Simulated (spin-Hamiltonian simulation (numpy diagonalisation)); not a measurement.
# Simulated EPR of Ni²⁺

The curve is the simulated first-derivative EPR signal of Ni²⁺ in a powder at 9.8 GHz. The parameters are chosen ones, not those of a real sample.

Parameters: spin S = 1; g = 2.1406; D = 3220 MHz; E = 782 MHz; A(⁶¹Ni) = 28.2 MHz for the 1.1 % of Ni atoms that are ⁶¹Ni; three neighbouring H atoms with an isotropic coupling of 5.56 MHz and a dipolar one of 0.630 MHz to ¹H; line width 3.9 mT from peak to peak.

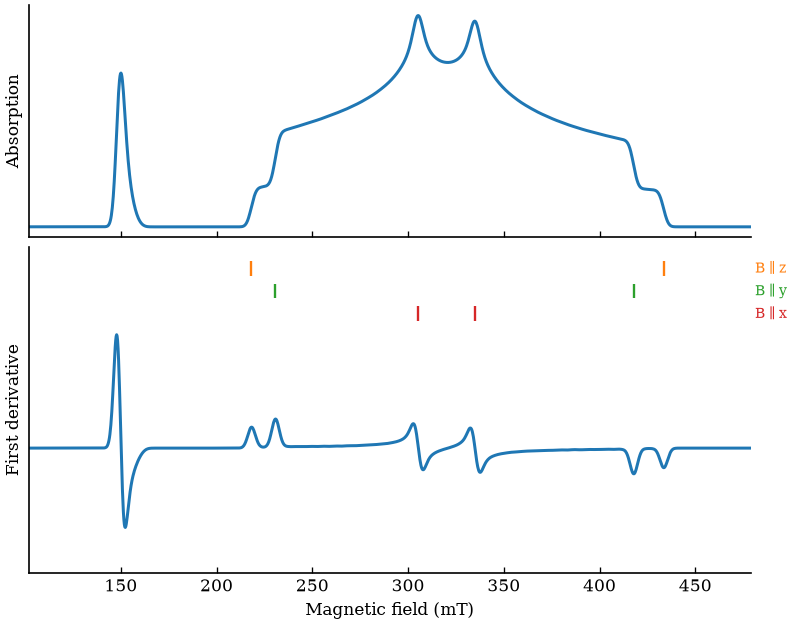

The marks above the curve show where single crystallites absorb with the field along the named axis, hyperfine splitting left out. |D| is a sizeable part of the microwave quantum (3.22 GHz against 9.8 GHz), so many lines appear far from the 327 mT that g alone would give: the marked ones lie between 218 and 434 mT. Peaks without a mark come from field directions between the axes. The ¹H neighbours couple by only 0.19 mT a step, under the line width of 3.9 mT, so they broaden the lines without splitting them.
